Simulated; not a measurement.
**CClFInN (charge +1): geometry relaxation**

- system: CClFInN, charge +1, multiplicity 2
- method: r2SCAN/def2-SVP, UKS, core potentials def2-SVP

The geometry comes from this level: PBE0-D4/def2-TZVP. Figures and captions count atoms from 1; the log counts them from 0 in places.

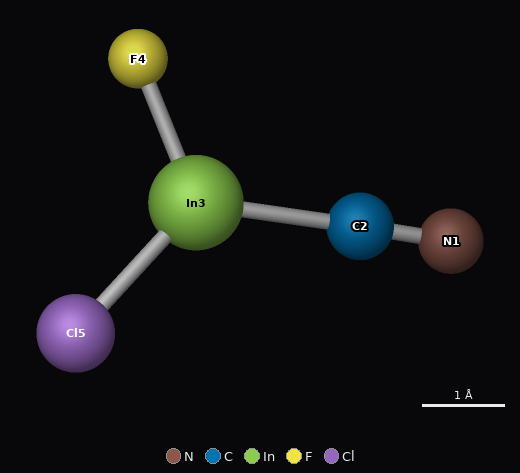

Figure 1. The structure as given in the input (ball-and-stick view, seen at a tilt; atoms are numbered from 1 in the order of the input). Sticks mark near contacts. Bond lengths as drawn: Cl–In 2.28 Å, C–In 2.08 Å, C–N 1.15 Å and F–In 1.92 Å.

Key numbers:

- outcome: converged
- total energy: −842.308424 hartree
- basis functions: 86
- largest force: 0.001 eV/Å
- ⟨S²⟩: 0.760
- SCF solution under orbital rotations: stable
- hardware: 1 thread of Intel Xeon @ 2.50GHz (Skylake/Cascade Lake), 128 GiB of memory available, shared host
- wall time: 4 min
- peak memory: 0.28 GiB

The input:
```yaml
crystal:
  periodic: [false, false, false]
  atoms:
    - symbol: "N"
      position_ang: [-1.392600, 1.451400, 1.648800]
    - symbol: C
      position_ang: [-0.781900, 0.784400, 0.934900]
    - symbol: In
      position_ang: [0.330400, -0.389600, -0.376400]
    - symbol: F
      position_ang: [0.434400, -2.280900, -0.039700]
    - symbol: Cl
      position_ang: [1.459700, 0.361000, -2.209100]
basis:
  gaussian:
    orbitals: def2-SVP
total_charge: 1
magnetization:
  spin_polarized: true
  initial_magnetization: 1
hamiltonian:
  xc: r2scan
relax: {}
```

Launched with:
```bash
dft run molecule.yaml --threads 1 --pin off --max-ram 3480MiB --events-out events.jsonl --progress --plain --runs-dir runs
```

What the program printed:
```
The last accepted step is kept in runs//last_step.txt (removed where the run ends without a failure and the disk answers)
Functional definition: r2SCAN
  name "r2SCAN"
  parameter k0 = 0.174
  parameter k1 = 0.065
  parameter a1 = 4.9479
  exchange = r2scan_x(k0 = k0, k1 = k1, a1 = a1)
  correlation = r2scan_c
989 factors; their error is unknown
mean field evaluation 1: about -22904.1847 eV, gradient 5.9e1 eV
mean field evaluation 2: about -22638.6879 eV, gradient 2.0e2 eV
mean field evaluation 4: about -22909.9138 eV, gradient 4.1e1 eV
mean field evaluation 8: about -22918.9693 eV, gradient 1.2e1 eV
mean field evaluation 16: about -22920.1957 eV, gradient 4.7e-1 eV
mean field evaluation 32: about -22918.9582 eV, gradient 1.3e1 eV
mean field evaluation 64: about -22919.9580 eV, gradient 1.7e-1 eV
mean field -22920.15879123 eV, -842.3002997360 hartree, gradient 2.5e-6 eV, S^2 0.756238; 10 other end points of the search recorded, 0 dependent functions left out
the calculation of the forces begins
reference -22920.15880939 eV, -842.3003004033 hartree; 30, 29 occupied and 56, 57 virtual orbitals, 989 factors
relax step   1: F+E_penalty+E_count = -22920.15879123 eV  Δ(F+E_penalty+E_count) = +0.000e0 eV  max|allowed force component| = 9.701e-1 eV/Å  Δτ_max = 0.0000 Å  (389 SCF iters, accepted)
these checks for a lower state are left out or cut short: starts, cluster_reference, orbital_swaps, neighbouring_geometries, increment
989 factors; their error is unknown
mean field evaluation 96: about -22920.2414 eV, gradient 1.7e-4 eV
mean field -22920.24135345 eV, -842.3033338417 hartree, gradient 2.0e-6 eV, S^2 0.756539; 1 other end points of the search recorded, 0 dependent functions left out
[... from here on the field's lines of each further geometry are left out, up to the last ...]
relax step   2: F+E_penalty+E_count = -22920.24135345 eV  Δ(F+E_penalty+E_count) = -8.256e-2 eV  max|allowed force component| = 3.326e-1 eV/Å  Δτ_max = 0.0901 Å  (169 SCF iters, accepted)
relax step   3: F+E_penalty+E_count = -22920.25742082 eV  Δ(F+E_penalty+E_count) = -1.607e-2 eV  max|allowed force component| = 2.940e-1 eV/Å  Δτ_max = 0.0892 Å  (76 SCF iters, accepted)
relax step   4: F+E_penalty+E_count = -22920.28761455 eV  Δ(F+E_penalty+E_count) = -3.019e-2 eV  max|allowed force component| = 3.151e-1 eV/Å  Δτ_max = 0.1966 Å  (84 SCF iters, accepted)
relax step   5: F+E_penalty+E_count = -22920.31244359 eV  Δ(F+E_penalty+E_count) = -2.483e-2 eV  max|allowed force component| = 2.694e-1 eV/Å  Δτ_max = 0.1932 Å  (63 SCF iters, accepted)
relax step   6: F+E_penalty+E_count = -22920.33321153 eV  Δ(F+E_penalty+E_count) = -2.077e-2 eV  max|allowed force component| = 2.418e-1 eV/Å  Δτ_max = 0.1796 Å  (53 SCF iters, accepted)
relax step   7: F+E_penalty+E_count = -22920.34802912 eV  Δ(F+E_penalty+E_count) = -1.482e-2 eV  max|allowed force component| = 4.228e-1 eV/Å  Δτ_max = 0.1822 Å  (50 SCF iters, accepted)
relax step   8: F+E_penalty+E_count = -22920.35834367 eV  Δ(F+E_penalty+E_count) = -1.031e-2 eV  max|allowed force component| = 2.174e-1 eV/Å  Δτ_max = 0.1389 Å  (47 SCF iters, accepted)
relax step   9: F+E_penalty+E_count = -22920.36144236 eV  Δ(F+E_penalty+E_count) = -3.099e-3 eV  max|allowed force component| = 9.541e-1 eV/Å  Δτ_max = 0.1395 Å  (47 SCF iters, accepted)
relax step  10: F+E_penalty+E_count = -22920.37285471 eV  Δ(F+E_penalty+E_count) = -1.141e-2 eV  max|allowed force component| = 3.347e-1 eV/Å  Δτ_max = 0.0282 Å  (42 SCF iters, accepted)
relax step  11: F+E_penalty+E_count = -22920.37840548 eV  Δ(F+E_penalty+E_count) = -5.551e-3 eV  max|allowed force component| = 1.011e-1 eV/Å  Δτ_max = 0.0523 Å  (42 SCF iters, accepted)
relax step  12: F+E_penalty+E_count = -22920.37937704 eV  Δ(F+E_penalty+E_count) = -9.716e-4 eV  max|allowed force component| = 1.285e-1 eV/Å  Δτ_max = 0.0352 Å  (43 SCF iters, accepted)
relax step  13: F+E_penalty+E_count = -22920.37973255 eV  Δ(F+E_penalty+E_count) = -3.555e-4 eV  max|allowed force component| = 1.691e-2 eV/Å  Δτ_max = 0.0079 Å  (44 SCF iters, accepted)
relax step  14: F+E_penalty+E_count = -22920.37977177 eV  Δ(F+E_penalty+E_count) = -3.922e-5 eV  max|allowed force component| = 3.419e-2 eV/Å  Δτ_max = 0.0142 Å  (43 SCF iters, accepted)
the calculation of the forces begins
reference -22920.37987195 eV, -842.3084243027 hartree; 30, 29 occupied and 56, 57 virtual orbitals, 989 factors
relax step  15: F+E_penalty+E_count = -22920.37985399 eV  Δ(F+E_penalty+E_count) = -8.222e-5 eV  max|allowed force component| = 6.781e-4 eV/Å  Δτ_max = 0.0054 Å  (45 SCF iters, accepted)
989 factors; their error is unknown
mean field evaluation 256: about -22679.0287 eV, gradient 2.0e2 eV
mean field evaluation 288: about -22920.2162 eV, gradient 1.6e0 eV
```

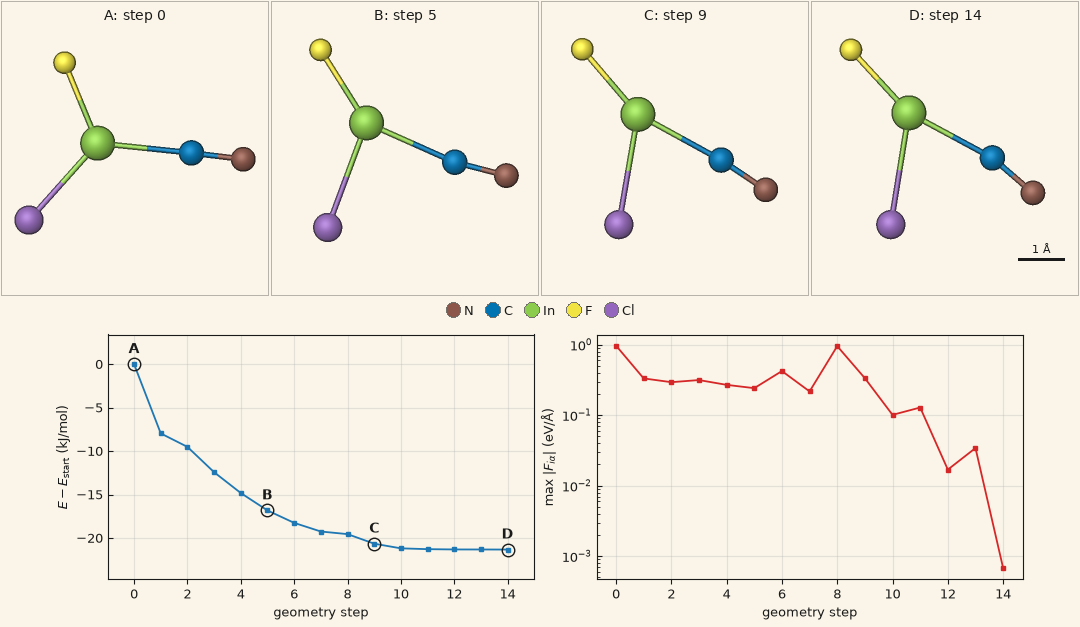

Figure 2. Frames of the relaxation (ball-and-stick view, seen on its broad side) above the curves, on which the letters mark them (the first geometry is step 0 here and step 1 in the log).

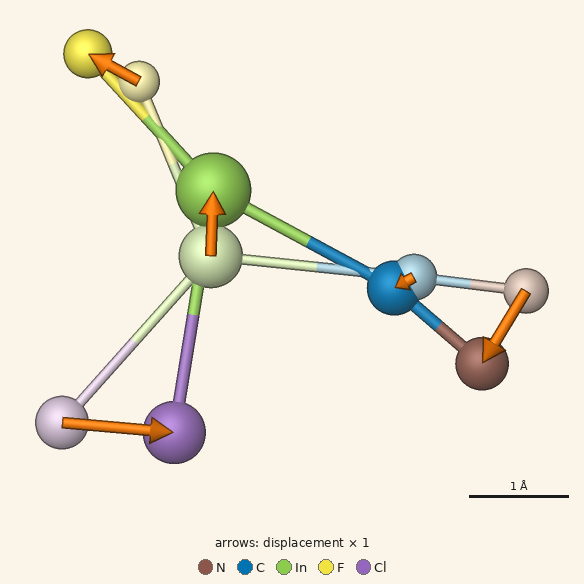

Figure 3. Start (faint) and end (solid) with the displacements as orange arrows, at true length (ball-and-stick view, seen on its broad side). The two geometries are laid on each other by the best rigid fit. The energy falls by 21.3 kJ/mol in 14 geometry steps. The largest force component goes from 0.97 to 0.00068 eV/Å. The largest move after the best rigid fit is that of Cl5, 1.15 Å. Largest moves by element: Cl 1.15 Å, N 0.87 Å, In 0.67 Å, F 0.59 Å, C 0.23 Å. Among the contacts that change: In3–Cl5 2.280 → 2.504 Å, In3–F4 1.924 → 1.891 Å, N1–C2 1.152 → 1.181 Å, C2–In3 2.082 → 2.096 Å. Among the angles that change: C2–In3–Cl5 125.8° → 70.8°, C2–In3–F4 118.2° → 160.9°, F4–In3–Cl5 115.9° → 128.3°. (Atoms are counted from 1 in the order of the input.)

```
mean field -22920.37985399 eV, -842.3084236427 hartree, gradient 1.7e-5 eV, S^2 0.759968; 7 other end points of the search recorded, 0 dependent functions left out
the calculation of the forces begins
reference -22920.37987195 eV, -842.3084243027 hartree; 30, 29 occupied and 56, 57 virtual orbitals, 989 factors
Total energy: -22920.37987195 eV, -842.3084243027 hartree
Atom 0 at    -1.010451     1.891990     0.980605 Å, force     0.000209    -0.000386    -0.000171 eV/Å
Atom 1 at    -0.649880     0.792706     0.740983 Å, force    -0.000365     0.000267     0.000389 eV/Å
Atom 2 at     0.198005    -0.959097    -0.037527 Å, force     0.000488     0.000197    -0.000678 eV/Å
Atom 3 at     0.664186    -2.780496    -0.244122 Å, force    -0.000236    -0.000060     0.000328 eV/Å
Atom 4 at     0.848140     0.981197    -1.481438 Å, force    -0.000096    -0.000018     0.000132 eV/Å
Dipole moment:    -0.022022     0.064602     0.015267 e Å
```

Trajectory as extended XYZ (Å, eV, eV/Å), 15 frames, from step=1 to step=15:
```
5
Properties=species:S:1:pos:R:3:forces:R:3 step=1 energy=-22920.15879
N    -1.3926    1.4514    1.6488   -0.7871   0.8437   0.9244
C    -0.7819    0.7844    0.9349    0.5702  -0.5529  -0.6845
In    0.3304   -0.3896   -0.3764   -0.3327  -0.4622   0.6020
F     0.4344   -2.2809   -0.0397   -0.0276  -0.3423   0.1284
Cl    1.4597    0.3610   -2.2091    0.5772   0.5136  -0.9701
5
Properties=species:S:1:pos:R:3:forces:R:3 step=2 energy=-22920.24135
N    -1.3994    1.4670    1.6546    0.0393  -0.0707  -0.0387
C    -0.7838    0.7863    0.9372   -0.0322   0.1800   0.0002
In    0.3371   -0.4295   -0.3760   -0.0291  -0.3326   0.1279
F     0.4124   -2.3276    0.0043    0.0086   0.1367  -0.0477
Cl    1.4836    0.4301   -2.2617    0.0134   0.0865  -0.0417
5
Properties=species:S:1:pos:R:3:forces:R:3 step=3 energy=-22920.25742
N    -1.3789    1.4979    1.6171    0.0587  -0.1172  -0.0549
C    -0.7696    0.7957    0.9142   -0.0229   0.1995  -0.0184
In    0.3357   -0.4869   -0.3592   -0.0241  -0.2940   0.1108
F     0.4170   -2.3827    0.0119    0.0221   0.1980  -0.0832
Cl    1.4459    0.5023   -2.2254   -0.0339   0.0137   0.0457
5
Properties=species:S:1:pos:R:3:forces:R:3 step=4 energy=-22920.28762
N    -1.3361    1.5692    1.5365   -0.0880   0.0419   0.1170
C    -0.7355    0.8385    0.8535    0.2366  -0.1096  -0.3151
In    0.3224   -0.6144   -0.3070   -0.0962   0.0025   0.1391
F     0.4503   -2.5031   -0.0053    0.0378   0.1626  -0.0969
Cl    1.3488    0.6361   -2.1191   -0.0901  -0.0974   0.1559
5
Properties=species:S:1:pos:R:3:forces:R:3 step=5 energy=-22920.31244
N    -1.2930    1.6369    1.4565   -0.0173   0.0268   0.0182
C    -0.6962    0.8855    0.7843    0.2171  -0.2694  -0.2456
In    0.2954   -0.7201   -0.2406   -0.1239   0.2072   0.1264
F     0.5013   -2.6080   -0.0523    0.0208   0.1756  -0.0755
Cl    1.2424    0.7320   -1.9894   -0.0967  -0.1401   0.1765
5
Properties=species:S:1:pos:R:3:forces:R:3 step=6 energy=-22920.33321
N    -1.2435    1.7011    1.3682    0.1684  -0.1752  -0.1992
C    -0.6631    0.8976    0.7331   -0.0370  -0.0417   0.0644
In    0.2667   -0.7913   -0.1805   -0.0645   0.0443   0.0823
F     0.5505   -2.6751   -0.1064   -0.0174   0.2418  -0.0372
Cl    1.1394    0.7940   -1.8559   -0.0495  -0.0692   0.0897
5
Properties=species:S:1:pos:R:3:forces:R:3 step=7 energy=-22920.34803
N    -1.1828    1.7573    1.2655    0.3266  -0.4228  -0.3648
C    -0.6328    0.8801    0.6938   -0.3092   0.3702   0.3533
In    0.2452   -0.8531   -0.1331   -0.0032  -0.0111   0.0071
F     0.5851   -2.7190   -0.1454   -0.0027   0.0598  -0.0112
Cl    1.0354    0.8610   -1.7223   -0.0114   0.0040   0.0156
5
Properties=species:S:1:pos:R:3:forces:R:3 step=8 energy=-22920.35834
N    -1.1300    1.8004    1.1782    0.1378  -0.1273  -0.1670
C    -0.6174    0.8628    0.6757   -0.1756   0.1412   0.2174
In    0.2300   -0.8970   -0.1012    0.0457  -0.1503  -0.0248
F     0.6111   -2.7532   -0.1735   -0.0193   0.0966   0.0018
Cl    0.9563    0.9133   -1.6207    0.0115   0.0398  -0.0273
5
Properties=species:S:1:pos:R:3:forces:R:3 step=9 energy=-22920.36144
N    -1.0704    1.8560    1.0735    0.4865  -0.9541  -0.4572
C    -0.6116    0.8295    0.6771   -0.5116   0.9347   0.5074
In    0.2196   -0.9516   -0.0608   -0.0079   0.2989  -0.0864
F     0.6351   -2.7832   -0.2071    0.0528  -0.2057  -0.0147
Cl    0.8772    0.9757   -1.5242   -0.0197  -0.0737   0.0510
5
Properties=species:S:1:pos:R:3:forces:R:3 step=10 energy=-22920.37286
N    -1.0528    1.8661    1.0571    0.1579  -0.2965  -0.1514
C    -0.6271    0.8201    0.6987   -0.2120   0.3347   0.1994
In    0.2050   -0.9432   -0.0760    0.0278  -0.1061   0.0389
F     0.6505   -2.7758   -0.2109   -0.0073  -0.0311  -0.0066
Cl    0.8743    0.9590   -1.5104    0.0335   0.0991  -0.0804
5
Properties=species:S:1:pos:R:3:forces:R:3 step=11 energy=-22920.37840
N    -1.0295    1.8843    1.0139    0.0330  -0.0757  -0.0334
C    -0.6466    0.8021    0.7300    0.0188  -0.0120  -0.0176
In    0.2120   -0.9530   -0.0616   -0.0575   0.1011   0.0568
F     0.6530   -2.7848   -0.2247    0.0099  -0.0230  -0.0095
Cl    0.8612    0.9777   -1.4991   -0.0042   0.0097   0.0037
5
Properties=species:S:1:pos:R:3:forces:R:3 step=12 energy=-22920.37938
N    -1.0147    1.8901    0.9824    0.0476  -0.1285  -0.0333
C    -0.6426    0.7949    0.7330   -0.0385   0.1003   0.0325
In    0.2095   -0.9608   -0.0456   -0.0183   0.0235   0.0054
F     0.6561   -2.7896   -0.2356    0.0037   0.0158  -0.0015
Cl    0.8416    0.9917   -1.4758    0.0054  -0.0111  -0.0030
5
Properties=species:S:1:pos:R:3:forces:R:3 step=13 energy=-22920.37973
N    -1.0096    1.8905    0.9795    0.0048  -0.0169  -0.0021
C    -0.6475    0.7916    0.7382   -0.0037   0.0127   0.0010
In    0.2032   -0.9594   -0.0451   -0.0090   0.0007   0.0139
F     0.6602   -2.7849   -0.2372    0.0029   0.0026  -0.0053
Cl    0.8438    0.9885   -1.4769    0.0049   0.0009  -0.0075
5
Properties=species:S:1:pos:R:3:forces:R:3 step=14 energy=-22920.37977
N    -1.0113    1.8944    0.9812    0.0128  -0.0342  -0.0097
C    -0.6505    0.7949    0.7413   -0.0072   0.0162   0.0063
In    0.1955   -0.9603   -0.0335    0.0067  -0.0042  -0.0087
F     0.6672   -2.7802   -0.2486   -0.0100   0.0244   0.0083
Cl    0.8491    0.9775   -1.4819   -0.0023  -0.0022   0.0039
5
Properties=species:S:1:pos:R:3:forces:R:3 step=15 energy=-22920.37985
N    -1.0105    1.8920    0.9806    0.0002  -0.0004  -0.0002
C    -0.6499    0.7927    0.7410   -0.0004   0.0003   0.0004
In    0.1980   -0.9591   -0.0375    0.0005   0.0002  -0.0007
F     0.6642   -2.7805   -0.2441   -0.0002  -0.0001   0.0003
Cl    0.8481    0.9812   -1.4814   -0.0001   0.0000   0.0001
```

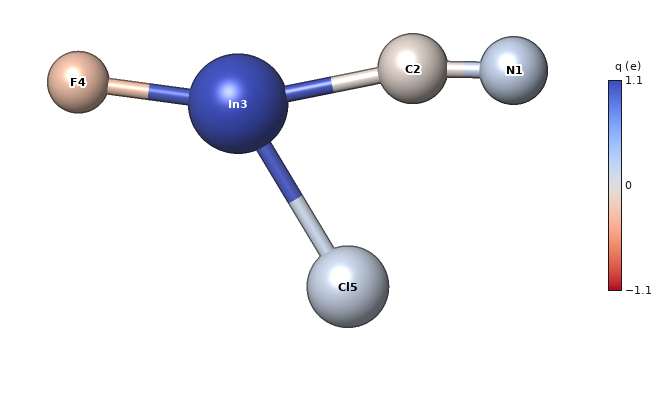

Figure 4. Mulliken charges, as the colour of each atom (ball-and-stick view, seen at a tilt; atoms are numbered from 1 in the order of the input). By element: N +0.16, C −0.07, In +1.09, F −0.30 and Cl +0.13 e.
